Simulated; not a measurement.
## BNH$_{2}$BrCl: molecular dynamics (part 1 of 3)

BNH$_{2}$BrCl, computed with RKS PBE/def2-SVP.

It belongs to a series of runs on one base structure; here: dynamics from the highest image of the converged band. Figures and captions count atoms from 1; the log counts them from 0 in places.

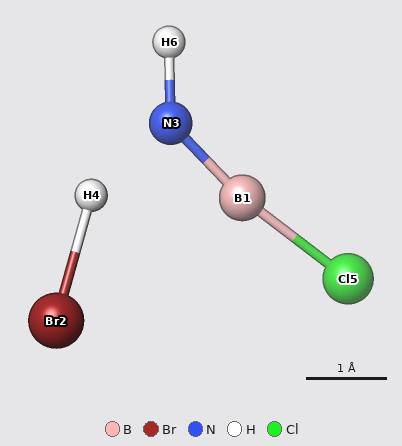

**Figure 1.** The starting structure (ball-and-stick view, seen at an oblique angle; atoms are numbered from 1 in the order of the input). Bond lengths as drawn: Br–H 1.65 Å, B–Cl 1.69 Å, B–N 1.31 Å and H–N 1.02 Å.

Input file
```yaml
crystal:
  periodic: [false, false, false]
  atoms:
    - { symbol: B, position_ang: [-0.595976, 0.287032, -0.469868] }
    - { symbol: Br, position_ang: [1.920788, 0.979143, 0.749193] }
    - { symbol: "N", position_ang: [-0.292488, -0.8182, 0.154757] }
    - { symbol: H, position_ang: [0.890002, -0.301964, 0.650763] }
    - { symbol: Cl, position_ang: [-1.204871, 1.591077, -1.356056] }
    - { symbol: H, position_ang: [-0.717455, -1.737189, 0.27121] }
basis:
  gaussian: { orbitals: def2-SVP }
hamiltonian:
  xc: pbe
md:
  timestep: 0.5
  n_steps: 200
  ensemble: nve
  temperature: 100.0
  initial_velocities: maxwell_boltzmann
  seed: 6285
```

Hardware: 2 threads of Intel Xeon @ 2.50GHz (Skylake/Cascade Lake), 12 GiB of memory available, shared host.

Launched with:
```bash
dft run input.yaml --threads 2 --pin off --max-ram 3072MiB --backend cpu --events-out ev --progress --plain --runs-dir out
```

The program's output
```
Engine: dft, x86_64-unknown-linux-gnu
Functional definition: PBE
  parameter kappa = 0.804
  parameter beta = 0.06672455060314922
  exchange = pbe_x(kappa = kappa, mu = beta*pi^2/3)
  correlation = pbe_c(beta = beta)
982 factors; their error is unknown
mean field evaluation 1: about -84727.6879 eV, gradient 6.3e1 eV
mean field evaluation 2: about -84676.6551 eV, gradient 1.4e2 eV
mean field evaluation 4: about -84735.7598 eV, gradient 1.3e1 eV
mean field evaluation 8: about -84736.2336 eV, gradient 1.1e-1 eV
mean field evaluation 16: about -84736.1522 eV, gradient 5.8e-4 eV
mean field -84736.15222464 eV, -3113.9961580287 hartree, gradient 5.2e-5 eV, S^2 0.000000; 0 other end points of the search recorded, 0 dependent functions left out
the calculation of the forces begins
reference -84736.15225482 eV, -3113.9961591376 hartree; 33, 33 occupied and 55, 55 virtual orbitals, 982 factors
md step     0: t =     0.00 fs  T =   100.0 K  F+E_penalty+E_count = -84736.15222464 eV  E_kin = 0.051704 eV  conserved = -84736.10052064 eV  (30 SCF iters)
these checks for a lower state are left out or cut short: starts, cluster_reference, orbital_swaps, neighbouring_geometries, increment
982 factors; their error is unknown
mean field -84736.15187990 eV, -3113.9961453597 hartree, gradient 2.6e-5 eV, S^2 0.000000; 0 other end points of the search recorded, 0 dependent functions left out
the calculation of the forces begins
reference -84736.15191011 eV, -3113.9961464698 hartree; 33, 33 occupied and 55, 55 virtual orbitals, 982 factors
md step     1: t =     0.50 fs  T =    99.3 K  F+E_penalty+E_count = -84736.15187990 eV  E_kin = 0.051361 eV  conserved = -84736.10051878 eV  (30 SCF iters)
[... from here on the SCF iterations and repeated set-up lines of each step are left out, up to the last step ...]
md step     2: t =     1.00 fs  T =    97.4 K  F+E_penalty+E_count = -84736.15088144 eV  E_kin = 0.050370 eV  conserved = -84736.10051177 eV  (30 SCF iters)
md step     3: t =     1.50 fs  T =    94.5 K  F+E_penalty+E_count = -84736.14934542 eV  E_kin = 0.048843 eV  conserved = -84736.10050199 eV  (30 SCF iters)
md step     4: t =     2.00 fs  T =    90.8 K  F+E_penalty+E_count = -84736.14743047 eV  E_kin = 0.046938 eV  conserved = -84736.10049259 eV  (29 SCF iters)
md step     5: t =     2.50 fs  T =    86.7 K  F+E_penalty+E_count = -84736.14528999 eV  E_kin = 0.044804 eV  conserved = -84736.10048581 eV  (32 SCF iters)
md step     6: t =     3.00 fs  T =    82.3 K  F+E_penalty+E_count = -84736.14303653 eV  E_kin = 0.042554 eV  conserved = -84736.10048240 eV  (31 SCF iters)
md step     7: t =     3.50 fs  T =    77.8 K  F+E_penalty+E_count = -84736.14072975 eV  E_kin = 0.040248 eV  conserved = -84736.10048145 eV  (31 SCF iters)
md step     8: t =     4.00 fs  T =    73.3 K  F+E_penalty+E_count = -84736.13839052 eV  E_kin = 0.037910 eV  conserved = -84736.10048088 eV  (32 SCF iters)
md step     9: t =     4.50 fs  T =    68.8 K  F+E_penalty+E_count = -84736.13603337 eV  E_kin = 0.035555 eV  conserved = -84736.10047840 eV  (32 SCF iters)
md step    10: t =     5.00 fs  T =    64.3 K  F+E_penalty+E_count = -84736.13370175 eV  E_kin = 0.033229 eV  conserved = -84736.10047271 eV  (31 SCF iters)
md step    11: t =     5.50 fs  T =    60.0 K  F+E_penalty+E_count = -84736.13148837 eV  E_kin = 0.031024 eV  conserved = -84736.10046428 eV  (32 SCF iters)
md step    12: t =     6.00 fs  T =    56.2 K  F+E_penalty+E_count = -84736.12952794 eV  E_kin = 0.029073 eV  conserved = -84736.10045513 eV  (32 SCF iters)
md step    13: t =     6.50 fs  T =    53.2 K  F+E_penalty+E_count = -84736.12796324 eV  E_kin = 0.027515 eV  conserved = -84736.10044865 eV  (31 SCF iters)
md step    14: t =     7.00 fs  T =    51.2 K  F+E_penalty+E_count = -84736.12689570 eV  E_kin = 0.026448 eV  conserved = -84736.10044737 eV  (32 SCF iters)
md step    15: t =     7.50 fs  T =    50.1 K  F+E_penalty+E_count = -84736.12634540 eV  E_kin = 0.025893 eV  conserved = -84736.10045213 eV  (32 SCF iters)
md step    16: t =     8.00 fs  T =    49.9 K  F+E_penalty+E_count = -84736.12623896 eV  E_kin = 0.025777 eV  conserved = -84736.10046155 eV  (31 SCF iters)
md step    17: t =     8.50 fs  T =    50.2 K  F+E_penalty+E_count = -84736.12643207 eV  E_kin = 0.025960 eV  conserved = -84736.10047222 eV  (32 SCF iters)
md step    18: t =     9.00 fs  T =    50.8 K  F+E_penalty+E_count = -84736.12675844 eV  E_kin = 0.026278 eV  conserved = -84736.10048091 eV  (31 SCF iters)
md step    19: t =     9.50 fs  T =    51.4 K  F+E_penalty+E_count = -84736.12708123 eV  E_kin = 0.026596 eV  conserved = -84736.10048565 eV  (29 SCF iters)
md step    20: t =    10.00 fs  T =    51.9 K  F+E_penalty+E_count = -84736.12732634 eV  E_kin = 0.026840 eV  conserved = -84736.10048603 eV  (31 SCF iters)
md step    21: t =    10.50 fs  T =    52.2 K  F+E_penalty+E_count = -84736.12748749 eV  E_kin = 0.027004 eV  conserved = -84736.10048356 eV  (32 SCF iters)
md step    22: t =    11.00 fs  T =    52.5 K  F+E_penalty+E_count = -84736.12760345 eV  E_kin = 0.027123 eV  conserved = -84736.10048059 eV  (31 SCF iters)
md step    23: t =    11.50 fs  T =    52.7 K  F+E_penalty+E_count = -84736.12772172 eV  E_kin = 0.027242 eV  conserved = -84736.10047924 eV  (32 SCF iters)
md step    24: t =    12.00 fs  T =    53.0 K  F+E_penalty+E_count = -84736.12786516 eV  E_kin = 0.027385 eV  conserved = -84736.10048053 eV  (31 SCF iters)
md step    25: t =    12.50 fs  T =    53.2 K  F+E_penalty+E_count = -84736.12801593 eV  E_kin = 0.027532 eV  conserved = -84736.10048397 eV  (32 SCF iters)
md step    26: t =    13.00 fs  T =    53.4 K  F+E_penalty+E_count = -84736.12812327 eV  E_kin = 0.027636 eV  conserved = -84736.10048769 eV  (31 SCF iters)
md step    27: t =    13.50 fs  T =    53.5 K  F+E_penalty+E_count = -84736.12813272 eV  E_kin = 0.027644 eV  conserved = -84736.10048919 eV  (31 SCF iters)
md step    28: t =    14.00 fs  T =    53.3 K  F+E_penalty+E_count = -84736.12802582 eV  E_kin = 0.027539 eV  conserved = -84736.10048656 eV  (31 SCF iters)
md step    29: t =    14.50 fs  T =    52.9 K  F+E_penalty+E_count = -84736.12785212 eV  E_kin = 0.027374 eV  conserved = -84736.10047792 eV  (32 SCF iters)
md step    30: t =    15.00 fs  T =    52.8 K  F+E_penalty+E_count = -84736.12774495 eV  E_kin = 0.027279 eV  conserved = -84736.10046575 eV  (32 SCF iters)
md step    31: t =    15.50 fs  T =    53.1 K  F+E_penalty+E_count = -84736.12789950 eV  E_kin = 0.027447 eV  conserved = -84736.10045236 eV  (32 SCF iters)
md step    32: t =    16.00 fs  T =    54.3 K  F+E_penalty+E_count = -84736.12853137 eV  E_kin = 0.028090 eV  conserved = -84736.10044110 eV  (32 SCF iters)
md step    33: t =    16.50 fs  T =    56.8 K  F+E_penalty+E_count = -84736.12982255 eV  E_kin = 0.029388 eV  conserved = -84736.10043478 eV  (31 SCF iters)
md step    34: t =    17.00 fs  T =    60.8 K  F+E_penalty+E_count = -84736.13187876 eV  E_kin = 0.031444 eV  conserved = -84736.10043445 eV  (32 SCF iters)
md step    35: t =    17.50 fs  T =    66.3 K  F+E_penalty+E_count = -84736.13471417 eV  E_kin = 0.034275 eV  conserved = -84736.10043902 eV  (32 SCF iters)
md step    36: t =    18.00 fs  T =    73.1 K  F+E_penalty+E_count = -84736.13826719 eV  E_kin = 0.037820 eV  conserved = -84736.10044671 eV  (32 SCF iters)
md step    37: t =    18.50 fs  T =    81.2 K  F+E_penalty+E_count = -84736.14243315 eV  E_kin = 0.041978 eV  conserved = -84736.10045537 eV  (31 SCF iters)
md step    38: t =    19.00 fs  T =    90.2 K  F+E_penalty+E_count = -84736.14709774 eV  E_kin = 0.046634 eV  conserved = -84736.10046409 eV  (30 SCF iters)
md step    39: t =    19.50 fs  T =   100.0 K  F+E_penalty+E_count = -84736.15215412 eV  E_kin = 0.051681 eV  conserved = -84736.10047312 eV  (31 SCF iters)
md step    40: t =    20.00 fs  T =   110.3 K  F+E_penalty+E_count = -84736.15750177 eV  E_kin = 0.057019 eV  conserved = -84736.10048316 eV  (31 SCF iters)
md step    41: t =    20.50 fs  T =   121.0 K  F+E_penalty+E_count = -84736.16303803 eV  E_kin = 0.062544 eV  conserved = -84736.10049405 eV  (30 SCF iters)
md step    42: t =    21.00 fs  T =   131.8 K  F+E_penalty+E_count = -84736.16866142 eV  E_kin = 0.068158 eV  conserved = -84736.10050360 eV  (30 SCF iters)
md step    43: t =    21.50 fs  T =   142.7 K  F+E_penalty+E_count = -84736.17430416 eV  E_kin = 0.073797 eV  conserved = -84736.10050742 eV  (31 SCF iters)
md step    44: t =    22.00 fs  T =   153.8 K  F+E_penalty+E_count = -84736.17999729 eV  E_kin = 0.079498 eV  conserved = -84736.10049951 eV  (31 SCF iters)
md step    45: t =    22.50 fs  T =   165.3 K  F+E_penalty+E_count = -84736.18595321 eV  E_kin = 0.085478 eV  conserved = -84736.10047520 eV  (32 SCF iters)
md step    46: t =    23.00 fs  T =   178.3 K  F+E_penalty+E_count = -84736.19262574 eV  E_kin = 0.092191 eV  conserved = -84736.10043484 eV  (31 SCF iters)
md step    47: t =    23.50 fs  T =   194.0 K  F+E_penalty+E_count = -84736.20069766 eV  E_kin = 0.100312 eV  conserved = -84736.10038573 eV  (32 SCF iters)
md step    48: t =    24.00 fs  T =   214.0 K  F+E_penalty+E_count = -84736.21096368 eV  E_kin = 0.110622 eV  conserved = -84736.10034169 eV  (32 SCF iters)
md step    49: t =    24.50 fs  T =   239.4 K  F+E_penalty+E_count = -84736.22411931 eV  E_kin = 0.123801 eV  conserved = -84736.10031853 eV  (32 SCF iters)
md step    50: t =    25.00 fs  T =   271.2 K  F+E_penalty+E_count = -84736.24052491 eV  E_kin = 0.140198 eV  conserved = -84736.10032709 eV  (32 SCF iters)
md step    51: t =    25.50 fs  T =   308.8 K  F+E_penalty+E_count = -84736.26004709 eV  E_kin = 0.159680 eV  conserved = -84736.10036757 eV  (30 SCF iters)
md step    52: t =    26.00 fs  T =   351.3 K  F+E_penalty+E_count = -84736.28206104 eV  E_kin = 0.181632 eV  conserved = -84736.10042882 eV  (30 SCF iters)
md step    53: t =    26.50 fs  T =   396.7 K  F+E_penalty+E_count = -84736.30562614 eV  E_kin = 0.205134 eV  conserved = -84736.10049227 eV  (31 SCF iters)
md step    54: t =    27.00 fs  T =   443.4 K  F+E_penalty+E_count = -84736.32977225 eV  E_kin = 0.229233 eV  conserved = -84736.10053916 eV  (31 SCF iters)
md step    55: t =    27.50 fs  T =   489.8 K  F+E_penalty+E_count = -84736.35379070 eV  E_kin = 0.253234 eV  conserved = -84736.10055665 eV  (31 SCF iters)
md step    56: t =    28.00 fs  T =   535.5 K  F+E_penalty+E_count = -84736.37743689 eV  E_kin = 0.276896 eV  conserved = -84736.10054058 eV  (31 SCF iters)
md step    57: t =    28.50 fs  T =   581.2 K  F+E_penalty+E_count = -84736.40099765 eV  E_kin = 0.300502 eV  conserved = -84736.10049542 eV  (31 SCF iters)
md step    58: t =    29.00 fs  T =   628.2 K  F+E_penalty+E_count = -84736.42522432 eV  E_kin = 0.324793 eV  conserved = -84736.10043170 eV  (30 SCF iters)
md step    59: t =    29.50 fs  T =   678.5 K  F+E_penalty+E_count = -84736.45116597 eV  E_kin = 0.350803 eV  conserved = -84736.10036312 eV  (29 SCF iters)
md step    60: t =    30.00 fs  T =   734.3 K  F+E_penalty+E_count = -84736.47994769 eV  E_kin = 0.379643 eV  conserved = -84736.10030480 eV  (30 SCF iters)
md step    61: t =    30.50 fs  T =   797.4 K  F+E_penalty+E_count = -84736.51253285 eV  E_kin = 0.412263 eV  conserved = -84736.10026971 eV  (30 SCF iters)
md step    62: t =    31.00 fs  T =   868.9 K  F+E_penalty+E_count = -84736.54950993 eV  E_kin = 0.449241 eV  conserved = -84736.10026893 eV  (30 SCF iters)
md step    63: t =    31.50 fs  T =   948.9 K  F+E_penalty+E_count = -84736.59092785 eV  E_kin = 0.490620 eV  conserved = -84736.10030747 eV  (31 SCF iters)
md step    64: t =    32.00 fs  T =  1036.4 K  F+E_penalty+E_count = -84736.63622194 eV  E_kin = 0.535839 eV  conserved = -84736.10038280 eV  (31 SCF iters)
md step    65: t =    32.50 fs  T =  1129.1 K  F+E_penalty+E_count = -84736.68426743 eV  E_kin = 0.583786 eV  conserved = -84736.10048143 eV  (31 SCF iters)
md step    66: t =    33.00 fs  T =  1224.3 K  F+E_penalty+E_count = -84736.73360511 eV  E_kin = 0.633028 eV  conserved = -84736.10057736 eV  (31 SCF iters)
md step    67: t =    33.50 fs  T =  1319.5 K  F+E_penalty+E_count = -84736.78285312 eV  E_kin = 0.682218 eV  conserved = -84736.10063559 eV  (31 SCF iters)
md step    68: t =    34.00 fs  T =  1413.1 K  F+E_penalty+E_count = -84736.83123979 eV  E_kin = 0.730615 eV  conserved = -84736.10062432 eV  (30 SCF iters)
md step    69: t =    34.50 fs  T =  1505.7 K  F+E_penalty+E_count = -84736.87906342 eV  E_kin = 0.778528 eV  conserved = -84736.10053518 eV  (29 SCF iters)
md step    70: t =    35.00 fs  T =  1600.2 K  F+E_penalty+E_count = -84736.92777904 eV  E_kin = 0.827377 eV  conserved = -84736.10040177 eV  (29 SCF iters)
md step    71: t =    35.50 fs  T =  1700.4 K  F+E_penalty+E_count = -84736.97946576 eV  E_kin = 0.879171 eV  conserved = -84736.10029502 eV  (29 SCF iters)
md step    72: t =    36.00 fs  T =  1809.3 K  F+E_penalty+E_count = -84737.03575932 eV  E_kin = 0.935471 eV  conserved = -84736.10028854 eV  (30 SCF iters)
md step    73: t =    36.50 fs  T =  1927.1 K  F+E_penalty+E_count = -84737.09677883 eV  E_kin = 0.996369 eV  conserved = -84736.10040944 eV  (29 SCF iters)
md step    74: t =    37.00 fs  T =  2050.4 K  F+E_penalty+E_count = -84737.16075219 eV  E_kin = 1.060136 eV  conserved = -84736.10061621 eV  (29 SCF iters)
md step    75: t =    37.50 fs  T =  2173.6 K  F+E_penalty+E_count = -84737.22465425 eV  E_kin = 1.123831 eV  conserved = -84736.10082372 eV  (29 SCF iters)
md step    76: t =    38.00 fs  T =  2291.0 K  F+E_penalty+E_count = -84737.28549018 eV  E_kin = 1.184536 eV  conserved = -84736.10095415 eV  (29 SCF iters)
md step    77: t =    38.50 fs  T =  2399.2 K  F+E_penalty+E_count = -84737.34147436 eV  E_kin = 1.240501 eV  conserved = -84736.10097312 eV  (29 SCF iters)
md step    78: t =    39.00 fs  T =  2498.2 K  F+E_penalty+E_count = -84737.39254782 eV  E_kin = 1.291650 eV  conserved = -84736.10089738 eV  (28 SCF iters)
md step    79: t =    39.50 fs  T =  2590.4 K  F+E_penalty+E_count = -84737.44013816 eV  E_kin = 1.339366 eV  conserved = -84736.10077255 eV  (28 SCF iters)
md step    80: t =    40.00 fs  T =  2680.2 K  F+E_penalty+E_count = -84737.48644406 eV  E_kin = 1.385792 eV  conserved = -84736.10065166 eV  (29 SCF iters)
md step    81: t =    40.50 fs  T =  2771.6 K  F+E_penalty+E_count = -84737.53359028 eV  E_kin = 1.433012 eV  conserved = -84736.10057822 eV  (29 SCF iters)
md step    82: t =    41.00 fs  T =  2867.0 K  F+E_penalty+E_count = -84737.58291755 eV  E_kin = 1.482339 eV  conserved = -84736.10057876 eV  (29 SCF iters)
md step    83: t =    41.50 fs  T =  2966.7 K  F+E_penalty+E_count = -84737.63454287 eV  E_kin = 1.533883 eV  conserved = -84736.10066018 eV  (29 SCF iters)
md step    84: t =    42.00 fs  T =  3068.3 K  F+E_penalty+E_count = -84737.68724757 eV  E_kin = 1.586441 eV  conserved = -84736.10080692 eV  (28 SCF iters)
md step    85: t =    42.50 fs  T =  3167.5 K  F+E_penalty+E_count = -84737.73872422 eV  E_kin = 1.637742 eV  conserved = -84736.10098235 eV  (28 SCF iters)
md step    86: t =    43.00 fs  T =  3259.0 K  F+E_penalty+E_count = -84737.78617436 eV  E_kin = 1.685043 eV  conserved = -84736.10113144 eV  (27 SCF iters)
md step    87: t =    43.50 fs  T =  3338.2 K  F+E_penalty+E_count = -84737.82718032 eV  E_kin = 1.725984 eV  conserved = -84736.10119600 eV  (28 SCF iters)
md step    88: t =    44.00 fs  T =  3403.0 K  F+E_penalty+E_count = -84737.86061151 eV  E_kin = 1.759469 eV  conserved = -84736.10114210 eV  (28 SCF iters)
md step    89: t =    44.50 fs  T =  3454.6 K  F+E_penalty+E_count = -84737.88715067 eV  E_kin = 1.786164 eV  conserved = -84736.10098628 eV  (27 SCF iters)
md step    90: t =    45.00 fs  T =  3497.3 K  F+E_penalty+E_count = -84737.90902811 eV  E_kin = 1.808221 eV  conserved = -84736.10080759 eV  (28 SCF iters)
```

Timing: the PBE/def2-SVP dynamics run behind this (6 atoms in its input) took 5.2 min of wall time on 2 threads of Intel Xeon Platinum 8259CL (Skylake/Cascade Lake). The machine was shared, so the time is rough. The program was a development build.
